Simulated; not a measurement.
# ZnO4: from a guess to a relaxed structure, part 2 of 4

Aim: relax a trial structure of ZnO4 and see where it ends.

DFT PBE, scalar-relativistic, plane waves, PAW. The steps go on from the part before.

**4. Rough relaxation on the coarse mesh**

input.yaml

```yaml
crystal:
  lattice:
    - [-2.53949359, 2.53949359, 2.53949359]
    - [2.53949359, -2.53949359, 2.53949359]
    - [2.53949359, 2.53949359, -2.53949359]
  atoms:
    - { symbol: Zn, position: [0.0, 0.0, 0.0] }
    - { symbol: O, position: [0.34400001, 0.34400001, 0.34400001] }
    - { symbol: O, position: [0.65599999, 0.0, 0.0] }
    - { symbol: O, position: [0.0, 0.0, 0.65599999] }
    - { symbol: O, position: [0.0, 0.65599999, 0.0] }
basis:
  ecutwfc: 420
kpoints:
  mp_grid: { grid: [6, 6, 6] }
hamiltonian:
  xc: pbe
scf:
  occupations: { method: gaussian, width: 0.1 }
  lower_state_search: "off"
output:
  forces: true
  stress: true
  eigenvalues: true
relax:
  adjacent_minimum: "off"
  f_tol: 0.04
  max_steps: 70
  cell: { stress_tol: 0.4 }
```

Launch:

```
dft run input.yaml --threads 1 --pin off --max-ram 2560MiB --backend cpu --events-out ev --progress --plain --runs-dir out
```

Output:

```text
Warning: RAYON_NUM_THREADS=1 ignored (pool sized by the plan → 1); use --threads N
Engine: dft, x86_64-unknown-linux-gnu
Pseudopotentials: kind: paw
Pseudopotential: Zn, paw, valence charge 12, recommended cutoff 420 eV (normal), Zn.paw
Pseudopotential: O, paw, valence charge 6, recommended cutoff 420 eV (normal), O.paw
Functional definition: PBE
  parameter kappa = 0.804
  parameter beta = 0.06672455060314922
  exchange = pbe_x(kappa = kappa, mu = beta*pi^2/3)
  correlation = pbe_c(beta = beta)
Crystal: 5 atoms, lattice volume = 65.509 Å³
Basis set: ecut = 420 eV, 1289 PW (Γ), exchange–correlation on 60×60×60 points (8 copies of the dense FFT grid, shifted against one another)
Bands: 23, of which v1, the nominal top of the filled ones, is band 18 counted from 1 (17 counted from 0)
Symmetry: 24 space group operations
Space group: I-43m (ITA 217), of the structure as read, at distance tolerance 4.0e-5 Å
k-points: 16 of 216 (time reversal used)
Non-local potential: Zn, projectors of the file, l = 0: 2, l = 1: 2, l = 2: 3, l = 3: 1
Non-local potential: O, projectors of the file, l = 0: 2, l = 1: 2, l = 2: 1
PAW form: soft (Blöchl's): semilocal exchange-correlation on the pseudo side does not see the compensation charge
PAW one-centre angular grid: Zn, 590 points (default); XC on 64 Gauss nodes
PAW one-centre angular grid: O, 110 points (default); XC on 64 Gauss nodes
Initial density: superposition of atomic densities (neutral atoms: chi_scale 0, normalization atom), corrected by the library's trained network
Initial wavefunctions: pseudopotential atomic-orbital guess
Functional: x = pbe(κ = 0.804, μ = 0.2195149727645171), c = pbe(β = 0.06672455060314922)
SCF iter   1: F=—  HF=-5566.429438 eV  |F-HF|=—  |Δ(HF+E_count)|=         —  Δρ=5.20e-2  dr2=4.23e-1  ethr=1.77e-3  ⟨swp⟩=5.9  Hψ=1841  notcnv=0
preconditioner: auto → LDOS  [metal: Δε(μ)=0.052 eV  Ē_g=12.866 eV  σ=0.100 eV  W_gap=0.28  n_scr=12 (ndim 8)  ℏωp=27.5 eV  f_vac=0.162  D(μ)=4.69/eV (n_scr^D=54)  β→1.0]
SCF iter   2: F=—  HF=-5566.364061 eV  |F-HF|=—  |Δ(HF+E_count)|=   6.54e-2  Δρ=3.16e-2  dr2=2.04e-1  ethr=1.17e-3  ⟨swp⟩=3.0  Hψ=856  notcnv=0  defer=3
SCF iter   3: F=—  HF=-5566.322391 eV  |F-HF|=—  |Δ(HF+E_count)|=   4.17e-2  Δρ=1.83e-3  dr2=3.00e-3  ethr=5.65e-4  ⟨swp⟩=2.0  Hψ=424  notcnv=0  defer=3
SCF iter   4: F=—  HF=-5566.323318 eV  |F-HF|=—  |Δ(HF+E_count)|=   9.27e-4  Δρ=4.01e-3  dr2=7.10e-3  ethr=8.34e-6  ⟨swp⟩=2.2  Hψ=634  notcnv=0  defer=3
SCF iter   5: F=—  HF=-5566.322201 eV  |F-HF|=—  |Δ(HF+E_count)|=   1.12e-3  Δρ=1.88e-3  dr2=1.53e-3  ethr=8.34e-6  ⟨swp⟩=2.1  Hψ=431  notcnv=0  defer=3
SCF iter   6: F=—  HF=-5566.322047 eV  |F-HF|=—  |Δ(HF+E_count)|=   1.53e-4  Δρ=6.65e-4  dr2=2.02e-4  ethr=4.24e-6  ⟨swp⟩=1.0  Hψ=365  notcnv=0  defer=3
SCF iter   7: F=—  HF=-5566.322038 eV  |F-HF|=—  |Δ(HF+E_count)|=   9.02e-6  Δρ=3.30e-4  dr2=4.77e-5  ethr=5.60e-7  ⟨swp⟩=1.0  Hψ=365  notcnv=0  defer=3
SCF iter   8: F=—  HF=-5566.322031 eV  |F-HF|=—  |Δ(HF+E_count)|=   7.41e-6  Δρ=4.32e-5  dr2=8.28e-7  ethr=1.32e-7  ⟨swp⟩=1.2  Hψ=414  notcnv=0  defer=3
SCF iter   9: F=-5566.322031 eV  HF=-5566.322031 eV  |F-HF|=2.99e-8  |Δ(HF+E_count)|=   5.31e-7  Δρ=7.23e-6  dr2=1.62e-8  ethr=2.78e-10  ⟨swp⟩=3.7  Hψ=1549  notcnv=0
SCF 1 converged in 9 iterations: F = -5566.322031 eV  dr2 = 1.62e-8
relax step   1: F+E_penalty+E_count = -5566.32203146 eV  Δ(F+E_penalty+E_count) = +0.000e0 eV  max|allowed force component| = 6.246e0 eV/Å  Δτ_max = 0.0000 Å  P = +53.226 GPa  Ω = 65.509 Å³  (9 SCF iters, dr2 threshold 1.00e-7 eV, accepted)
Crystal: 5 atoms, lattice volume = 67.271 Å³
Initial density: handed on by an earlier stage of this run
Initial wavefunctions: those handed on with the density
SCF iter   1: F=—  HF=-5569.897351 eV  |F-HF|=—  |Δ(HF+E_count)|=         —  Δρ=8.55e-2  dr2=2.76e0  ethr=3.10e-3  ⟨swp⟩=6.0  Hψ=1633  notcnv=0
preconditioner: auto → LDOS  [metal: Δε(μ)=0.034 eV  Ē_g=12.359 eV  σ=0.100 eV  W_gap=0.19  n_scr=18 (ndim 8)  ℏωp=27.2 eV  f_vac=0.168  D(μ)=9.66/eV (n_scr^D=140)  β→1.0]
SCF iter   2: F=—  HF=-5569.499675 eV  |F-HF|=—  |Δ(HF+E_count)|=   3.98e-1  Δρ=4.20e-2  dr2=7.91e-1  ethr=3.10e-3  ⟨swp⟩=3.0  Hψ=812  notcnv=0  defer=1
SCF iter   3: F=—  HF=-5569.487871 eV  |F-HF|=—  |Δ(HF+E_count)|=   1.18e-2  Δρ=4.05e-2  dr2=7.32e-1  ethr=2.20e-3  ⟨swp⟩=2.1  Hψ=599  notcnv=0  defer=1
SCF iter   4: F=—  HF=-5569.414803 eV  |F-HF|=—  |Δ(HF+E_count)|=   7.31e-2  Δρ=2.74e-2  dr2=2.57e-1  ethr=2.03e-3  ⟨swp⟩=2.1  Hψ=728  notcnv=0  defer=1
SCF iter   5: F=—  HF=-5569.386208 eV  |F-HF|=—  |Δ(HF+E_count)|=   2.86e-2  Δρ=3.44e-3  dr2=2.70e-3  ethr=7.13e-4  ⟨swp⟩=2.0  Hψ=724  notcnv=0  defer=1
SCF iter   6: F=—  HF=-5569.388169 eV  |F-HF|=—  |Δ(HF+E_count)|=   1.96e-3  Δρ=1.99e-3  dr2=2.23e-3  ethr=7.51e-6  ⟨swp⟩=2.2  Hψ=724  notcnv=0  defer=1
SCF iter   7: F=—  HF=-5569.388221 eV  |F-HF|=—  |Δ(HF+E_count)|=   5.15e-5  Δρ=6.64e-4  dr2=2.42e-4  ethr=6.18e-6  ⟨swp⟩=1.0  Hψ=367  notcnv=0  defer=1
SCF iter   8: F=—  HF=-5569.388265 eV  |F-HF|=—  |Δ(HF+E_count)|=   4.45e-5  Δρ=1.88e-4  dr2=1.69e-5  ethr=6.73e-7  ⟨swp⟩=2.0  Hψ=539  notcnv=0  defer=1
SCF iter   9: F=—  HF=-5569.388264 eV  |F-HF|=—  |Δ(HF+E_count)|=   1.10e-6  Δρ=3.71e-5  dr2=6.61e-7  ethr=4.71e-8  ⟨swp⟩=2.9  Hψ=588  notcnv=0  defer=1
SCF iter  10: F=-5569.388264 eV  HF=-5569.388264 eV  |F-HF|=1.87e-8  |Δ(HF+E_count)|=   2.55e-8  Δρ=6.13e-6  dr2=1.63e-8  ethr=1.39e-9  ⟨swp⟩=5.7  Hψ=1509  notcnv=0
SCF 2 converged in 10 iterations: F = -5569.388264 eV  dr2 = 1.63e-8
relax step   2: F+E_penalty+E_count = -5569.38826428 eV  Δ(F+E_penalty+E_count) = -3.066e0 eV  max|allowed force component| = 3.580e0 eV/Å  Δτ_max = 0.0789 Å  P = +27.855 GPa  Ω = 67.271 Å³  energy of the carried Pulay correction = -9.626e-3 eV  (10 SCF iters, dr2 threshold 5.00e-7 eV, accepted)
Crystal: 5 atoms, lattice volume = 59.371 Å³
Basis set: ecut = 420 eV, 1157 PW (Γ), exchange–correlation on 60×60×60 points (8 copies of the dense FFT grid, shifted against one another)
SCF iter   1: F=—  HF=-5572.289311 eV  |F-HF|=—  |Δ(HF+E_count)|=         —  Δρ=9.15e-2  dr2=2.73e0  ethr=3.10e-3  ⟨swp⟩=5.0  Hψ=1473  notcnv=0
preconditioner: auto → LDOS  [metal: Δε(μ)=0.013 eV  Ē_g=11.855 eV  σ=0.100 eV  W_gap=0.07  n_scr=12 (ndim 8)  ℏωp=28.9 eV  f_vac=0.087  D(μ)=5.83/eV (n_scr^D=78)  β→1.0]
SCF iter   2: F=—  HF=-5571.813474 eV  |F-HF|=—  |Δ(HF+E_count)|=   4.76e-1  Δρ=3.76e-2  dr2=4.26e-1  ethr=3.10e-3  ⟨swp⟩=2.1  Hψ=777  notcnv=0  defer=1
SCF iter   3: F=—  HF=-5571.898441 eV  |F-HF|=—  |Δ(HF+E_count)|=   8.50e-2  Δρ=4.32e-2  dr2=7.50e-1  ethr=1.18e-3  ⟨swp⟩=2.0  Hψ=792  notcnv=0
SCF iter   4: F=—  HF=-5571.746858 eV  |F-HF|=—  |Δ(HF+E_count)|=   1.52e-1  Δρ=1.77e-2  dr2=6.96e-2  ethr=1.18e-3  ⟨swp⟩=2.1  Hψ=682  notcnv=0
SCF iter   5: F=—  HF=-5571.746320 eV  |F-HF|=—  |Δ(HF+E_count)|=   5.37e-4  Δρ=3.72e-3  dr2=6.34e-3  ethr=1.93e-4  ⟨swp⟩=2.0  Hψ=800  notcnv=0
SCF iter   6: F=—  HF=-5571.746161 eV  |F-HF|=—  |Δ(HF+E_count)|=   1.59e-4  Δρ=1.11e-3  dr2=5.09e-4  ethr=1.76e-5  ⟨swp⟩=1.0  Hψ=368  notcnv=0
SCF iter   7: F=—  HF=-5571.746178 eV  |F-HF|=—  |Δ(HF+E_count)|=   1.62e-5  Δρ=1.33e-4  dr2=6.44e-6  ethr=1.41e-6  ⟨swp⟩=2.3  Hψ=593  notcnv=0
SCF iter   8: F=—  HF=-5571.746186 eV  |F-HF|=—  |Δ(HF+E_count)|=   8.73e-6  Δρ=3.73e-5  dr2=6.99e-7  ethr=1.79e-8  ⟨swp⟩=2.5  Hψ=670  notcnv=0
SCF iter   9: F=-5571.746186 eV  HF=-5571.746186 eV  |F-HF|=4.49e-8  |Δ(HF+E_count)|=   7.68e-8  Δρ=1.18e-5  dr2=4.96e-8  ethr=1.39e-9  ⟨swp⟩=5.0  Hψ=1523  notcnv=0
SCF 3 converged in 9 iterations: F = -5571.746186 eV  dr2 = 4.96e-8
relax step   3: F+E_penalty+E_count = -5571.74618618 eV  Δ(F+E_penalty+E_count) = -2.358e0 eV  max|allowed force component| = 1.738e0 eV/Å  Δτ_max = 0.1927 Å  P = +14.658 GPa  Ω = 59.371 Å³  energy of the carried Pulay correction = +3.566e-2 eV  (9 SCF iters, dr2 threshold 5.00e-7 eV, accepted)
[... 13 lines left out ...]
relax step   4: F+E_penalty+E_count = -5572.99754239 eV  Δ(F+E_penalty+E_count) = -1.251e0 eV  max|allowed force component| = 1.347e0 eV/Å  Δτ_max = 0.1543 Å  P = +8.429 GPa  Ω = 54.277 Å³  energy of the carried Pulay correction = +6.804e-2 eV  (8 SCF iters, dr2 threshold 5.00e-7 eV, accepted)
[... 12 lines left out ...]
relax step   5: F+E_penalty+E_count = -5573.99943079 eV  Δ(F+E_penalty+E_count) = -1.002e0 eV  max|allowed force component| = 4.837e-1 eV/Å  Δτ_max = 0.1943 Å  P = +8.060 GPa  Ω = 49.684 Å³  energy of the carried Pulay correction = +9.970e-2 eV  (7 SCF iters, dr2 threshold 5.00e-7 eV, accepted)
[... 11 lines left out ...]
relax step   6: F+E_penalty+E_count = -5574.13481013 eV  Δ(F+E_penalty+E_count) = -1.354e-1 eV  max|allowed force component| = 3.802e-5 eV/Å  Δτ_max = 0.0660 Å  P = -0.805 GPa  Ω = 52.749 Å³  energy of the carried Pulay correction = +7.830e-2 eV  (7 SCF iters, dr2 threshold 5.00e-7 eV, accepted)
[... 10 lines left out ...]
relax step   7: F+E_penalty+E_count = -5574.13847535 eV  Δ(F+E_penalty+E_count) = -3.665e-3 eV  max|allowed force component| = 1.434e-4 eV/Å  Δτ_max = 0.0000 Å  P = +0.083 GPa  Ω = 52.347 Å³  energy of the carried Pulay correction = +8.105e-2 eV  (6 SCF iters, dr2 threshold 5.00e-7 eV, accepted)
[... 11 lines left out ...]
relax step   8: F+E_penalty+E_count = -5574.11369493 eV  Δ(F+E_penalty+E_count) = +2.478e-2 eV  max|allowed force component| = 1.432e-4 eV/Å  Δτ_max = 0.0000 Å  P = -0.923 GPa  Ω = 52.347 Å³  stress off target by 9.23e-1 GPa  SCF on the basis re-selected at this cell (its energy is not comparable with the rows above)  (7 SCF iters)
[... 11 lines left out ...]
relax step   9: F+E_penalty+E_count = -5574.11730716 eV  Δ(F+E_penalty+E_count) = -3.612e-3 eV  max|allowed force component| = 1.755e-4 eV/Å  Δτ_max = 0.0000 Å  P = +0.034 GPa  Ω = 51.951 Å³  energy of the carried Pulay correction = +2.508e-3 eV  (6 SCF iters, dr2 threshold 5.00e-7 eV, accepted)
iter 1 solved again at ethr=1.64e-7 eV; its pass at ethr=3.10e-3 eV (dr2=5.90e-5 eV) is discarded
SCF iter   1: F=—  HF=-5574.114349 eV  |F-HF|=—  |Δ(HF+E_count)|=         —  Δρ=9.54e-5  dr2=7.51e-7  ethr=1.64e-7  ⟨swp⟩=2.9  Hψ=2506  notcnv=0
preconditioner: auto → LDOS  [metal: Δε(μ)=0.070 eV  Ē_g=11.187 eV  σ=0.100 eV  W_gap=0.38  n_scr=12 (ndim 8)  ℏωp=30.9 eV  f_vac=0.047  D(μ)=6.09/eV (n_scr^D=78)  β→1.0]
SCF iter   2: F=—  HF=-5574.114335 eV  |F-HF|=—  |Δ(HF+E_count)|=   1.40e-5  Δρ=7.03e-5  dr2=1.78e-6  ethr=2.08e-9  ⟨swp⟩=2.0  Hψ=657  notcnv=0
SCF iter   3: F=—  HF=-5574.114335 eV  |F-HF|=—  |Δ(HF+E_count)|=   3.64e-7  Δρ=2.21e-5  dr2=1.71e-7  ethr=2.08e-9  ⟨swp⟩=2.0  Hψ=535  notcnv=0
SCF iter   4: F=—  HF=-5574.114335 eV  |F-HF|=—  |Δ(HF+E_count)|=   5.02e-8  Δρ=3.14e-5  dr2=3.19e-7  ethr=4.75e-10  ⟨swp⟩=2.0  Hψ=584  notcnv=0  recentre
SCF iter   5: F=-5574.114335 eV  HF=-5574.114335 eV  |F-HF|=1.33e-9  |Δ(HF+E_count)|=   8.26e-8  Δρ=2.26e-6  dr2=1.06e-9  ethr=8.89e-12  ⟨swp⟩=3.4  Hψ=1551  notcnv=0
SCF 10 converged in 5 iterations: F = -5574.114335 eV  dr2 = 1.06e-9
relax step  10: F+E_penalty+E_count = -5574.11433458 eV  Δ(F+E_penalty+E_count) = +2.973e-3 eV  max|allowed force component| = 1.754e-4 eV/Å  Δτ_max = 0.0000 Å  P = -0.017 GPa  Ω = 51.951 Å³  stress off target by 1.65e-2 GPa  SCF on the basis re-selected at this cell (its energy is not comparable with the rows above)  (5 SCF iters)
basis re-selected at this cell: Δ(F+E_penalty+E_count) = +2.973e-3 eV, ΔP = -0.050 GPa vs the last step (what re-selecting the basis moved, of the pressure what is left beyond the Pulay correction that the steps carried, after the strain that the cell walked since its last selection, with what the two solves' SCF thresholds leave and, on support functions, any second-order correction that the steps lacked; it is no measure of the basis error at this ecutwfc). This SCF's stress stands 1.65e-2 GPa from its target on what of the cell is left free (relax.cell.stress_tol is 4.00e-1 GPa) and its largest allowed force component is 1.75e-4 eV/Å (relax.f_tol is 4.00e-2 eV/Å): within both
SCF converged after 5 iterations
Free energy (F): -5574.114335 eV
Harris-Foulkes:  -5574.114335 eV  (|F-HF|=1.33e-9)
Internal energy: -5574.083884 eV  (E = F + TS)
E sigma→0 (E₀):  -5574.099109 eV
Entropy (-TS):   -0.030451 eV (-6.090 meV/atom)
Fermi energy:    4.342327 eV
--- Per-component energies (eV) ---
  E_band       = -76.973440
  E_kinetic    = 804.229903
  E_local      = -3064.673560  (includes V_loc(G=0)·N_el)
  E_nonlocal   = 810.007462
  E_hartree    = 1160.465391
  E_xc         = -423.180321
  E_vxc        = -416.479099  (∫ρ·V_xc dr)
  E_paw        = -2453.215797  (= ΣΔE_a)
  E_vpaw       = -530.998465  (= ΣTr[D̂ρ^β])
  E_aug_tail   = 0.008429  (compensation charges beyond the density's cutoff)
  E_ewald      = -2407.725390
  E_smearing   = -0.030451  (= −TS)
  E_closure    = 0.000000  (closes the sum)
  Σ components = -5574.114335   (vs F -5574.114335, Δ=0.00e0)
--- Forces (eV/Å), atoms counted from 1 ---
  atom   1  Zn    -0.00000000    -0.00000000    -0.00000000
  atom   2  O     -0.00017544    -0.00017544    -0.00017544
  atom   3  O     -0.00017544     0.00017544     0.00017544
  atom   4  O      0.00017544     0.00017544    -0.00017544
  atom   5  O      0.00017544    -0.00017544     0.00017544
  max |Σ_I F_I| component: 8.13e-20 eV/Å
--- Stress (GPa, compression-positive) ---
       -0.016534       0.000000       0.000000
       -0.000000      -0.016534       0.000000
        0.000000       0.000000      -0.016534
  P = ⅓ Tr σ = -0.0165 GPa (-0.165 kbar)
--- Band table (eV; the first three rows and the last of 16) ---
  k-point 0: bands = ["-14.8027", "-11.9280", "-11.9280", "-11.9280", "-0.7607", "-0.7607", "-0.5300", "-0.5300", "-0.5300", "-0.3494", "-0.3494", "-0.3494", "1.0396", "1.0396", "1.0396", "4.3759", "4.3759", "4.3759", "4.6167", "5.6386", "5.6386", "10.1726", "15.7372"]
  k-point 1: bands = ["-14.6208", "-12.1198", "-11.9610", "-11.9375", "-1.3795", "-1.2313", "-0.8568", "-0.8493", "-0.4303", "-0.3570", "0.3998", "0.5307", "1.1667", "1.1908", "1.3668", "3.8999", "4.1126", "4.4395", "4.6202", "5.3502", "5.5102", "10.9615", "16.2434"]
  k-point 2: bands = ["-14.1145", "-12.6516", "-12.0255", "-11.9562", "-2.0829", "-1.7412", "-1.0140", "-0.9398", "-0.3686", "-0.3425", "0.9805", "1.4984", "1.5280", "1.5750", "2.2437", "2.9494", "3.4665", "4.2884", "4.5469", "4.8015", "5.2706", "12.7419", "17.1662"]
  k-point 15: bands = ["-13.1194", "-13.1194", "-13.1194", "-10.6195", "-3.3029", "-2.0918", "-2.0918", "-2.0918", "-1.8584", "-1.8584", "0.8809", "0.8809", "2.8523", "2.8523", "2.8523", "5.1966", "5.1966", "5.1966", "5.2029", "5.2029", "5.2029", "16.7900", "16.8917"]
--- Relaxed structure (8 steps of the walk, 8 accepted, 2 SCFs on fresh bases) ---
  F+E_penalty+E_count = -5574.11433458 eV   max|allowed force component| = 1.754e-4 eV/Å   (the final SCF, on the basis selected at the relaxed cell)
  cell:  # Å, volume = 51.9512 Å³
    - [-2.35059884386403, 2.35059884386403, 2.35059884386403]
    - [2.35059884386403, -2.35059884386403, 2.35059884386403]
    - [2.35059884386403, 2.35059884386403, -2.35059884386403]
  atoms:
    - { symbol: Zn, position: [-6.5576092106609505e-18, -2.1856473741947798e-18, -5.463451347410336e-19] }
    - { symbol: O, position: [0.5000063374851774, 0.5000063374851774, 0.5000063374851774] }
    - { symbol: O, position: [0.49999366251482263, 0.0, 0.0] }
    - { symbol: O, position: [0.0, 0.0, 0.49999366251482263] }
    - { symbol: O, position: [0.0, 0.49999366251482263, 0.0] }
```

Run time: 65 s. Hardware: 1 thread of AMD EPYC (Zen 3), shared host; peak memory 0.37 GiB.

The steps of the relaxation:

```csv
step,E - E(step 1) (eV/cell),largest force component (eV/Å),pressure (GPa),volume (Å³)
1,0.0000,6.2461,53.23,65.51
2,-3.0662,3.5796,27.85,67.27
3,-5.4242,1.7377,14.66,59.37
4,-6.6755,1.3469,8.43,54.28
5,-7.6774,0.4837,8.06,49.68
6,-7.8128,0.0000,-0.81,52.75
7,-7.8164,0.0001,0.08,52.35
8,-7.7917,0.0001,-0.92,52.35
9,-7.7953,0.0002,0.03,51.95
10,-7.7923,0.0002,-0.02,51.95
```

Step 1 is the start. Steps 8, 10 each repeat the geometry before them on a plane-wave basis chosen anew, so the energy can jump there without any move.

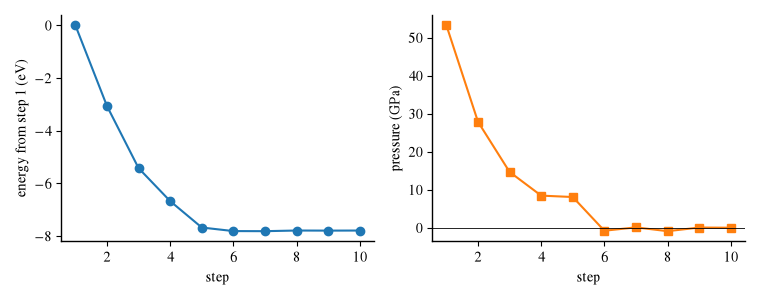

Energy and pressure along the relaxation.

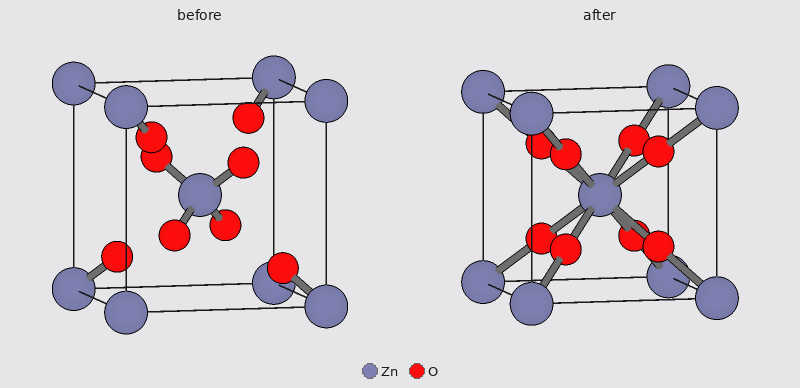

Before and after, at one scale.

Lengths and angles in the start's conventional setting:

|  | before | after | change |
| --- | --- | --- | --- |
| a (Å) | 5.079 | 4.701 | -7.4 % |
| b (Å) | 5.079 | 4.701 | -7.4 % |
| c (Å) | 5.079 | 4.701 | -7.4 % |
| volume (Å³/atom) | 13.10 | 10.39 | -20.7 % |
| shortest distance (Å) | 1.513 | 2.036 | +34.5 % |
| space group (0.01 Å) | I-43m | Im-3m | changed |

**5. Spin check on a coarse mesh**

input.yaml

```yaml
crystal:
  lattice:
    - [-2.3505988439, 2.3505988439, 2.3505988439]
    - [2.3505988439, -2.3505988439, 2.3505988439]
    - [2.3505988439, 2.3505988439, -2.3505988439]
  atoms:
    - { symbol: Zn, position: [0.0, 0.0, 0.0] }
    - { symbol: O, position: [0.5, 0.5, 0.5], spin: 1.0 }
    - { symbol: O, position: [0.5, 0.0, 0.0], spin: 1.0 }
    - { symbol: O, position: [0.0, 0.0, 0.5], spin: 1.0 }
    - { symbol: O, position: [0.0, 0.5, 0.0], spin: 1.0 }
basis:
  ecutwfc: 420
kpoints:
  mp_grid: { grid: [6, 6, 6] }
hamiltonian:
  xc: pbe
scf:
  occupations: { method: gaussian, width: 0.1 }
  lower_state_search: "off"
output:
  forces: true
  stress: true
  eigenvalues: true
  populations: true
magnetization:
  spin_polarized: true
```

Launch:

```
dft run input.yaml --threads 1 --pin off --max-ram 2560MiB --backend cpu --events-out ev --progress --plain --runs-dir out
```

Output, shortened:

```text
[...]
SCF converged after 15 iterations
Magnetization: 4.8136 μB (20.4068 up, 15.5932 down)
Absolute magnetization: 4.9021 μB (∫|ρ↑−ρ↓|, with the PAW one-centre terms)
Spin contamination: 0.0213 ħ² per cell (⟨S²⟩ above its minimum at these occupations)
[...]
       -0.000000       8.654086       0.000000
       -0.000000       0.000000       8.654086
  P = ⅓ Tr σ = 8.6541 GPa (86.541 kbar)
--- Band table (eV; the first three rows and the last of 32) ---
[... band rows left out ...]
[...]
--- Löwdin populations: 5 sites ---
  site symbol       q [e]    m [muB]
     0     Zn     10.3119     0.0806
     1      O      6.3913     1.1900
     2      O      6.3913     1.1900
     3      O      6.3913     1.1900
     4      O      6.3913     1.1900
  spilling = 0.003418 (of n_electrons = 36.000000)
```

It took 8.7 s on 1 thread of AMD EPYC (Zen 3), shared host; peak memory 0.34 GiB.

Site by site:

```tsv
atom	moment in the atom's sphere (μB)	Löwdin electrons
Zn1	0.14	10.31
O2	1.09	6.39
O3	1.09	6.39
O4	1.09	6.39
O5	1.09	6.39
```

The same cell is solved with trial moments on O. The largest site moment that stays is 1.09 μB and the cell's total 4.81 μB. The workflow keeps spin only above 0.25 μB on a site, so spin is kept from here on.

(Part 2 of 4 ends here.)
